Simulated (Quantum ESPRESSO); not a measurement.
# Bond angles in 56MgO–44SiO₂ (mol %) glass

A 56MgO–44SiO₂ (mol %) glass at 2.62 g/cm³. The cell comes from a melt at 4000 K, run with the pair potential of Pedone and co-workers (2006) and cooled to 300 K at 30 K/ps; the structure is a snapshot at 300 K.

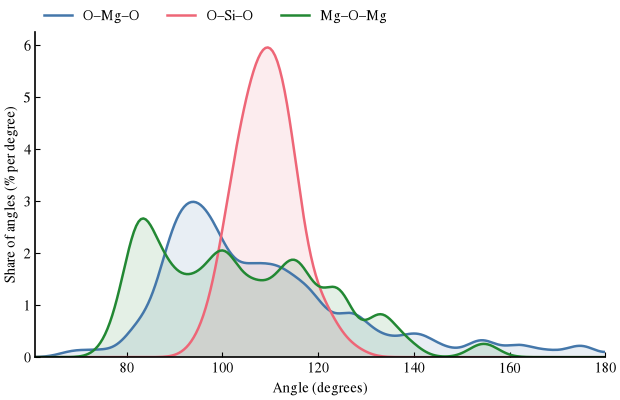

The O–Mg–O angles average 108.4° with a standard deviation of 20.9°; 16 of the 19 Mg atoms have four neighbours and 3 five, counted to 2.5 Å. The O–Si–O angles average 109.3° with a standard deviation of 6.0°; nearly all Si atoms have four neighbours. The Mg–O–Mg angles average 103.9° with a standard deviation of 17.9°. The curves are smoothed by 3°.

Unless a measurement is named, the values are calculated.

Measured cost: 3.9 min on 2 MPI ranks of Arm Neoverse V1, shared host (Quantum ESPRESSO's pw.x, SCF, PBE, Mg19Si15O49, 83 atoms, k-mesh 1×1×1).

[This study's Quantum ESPRESSO runs used version 7.5.]
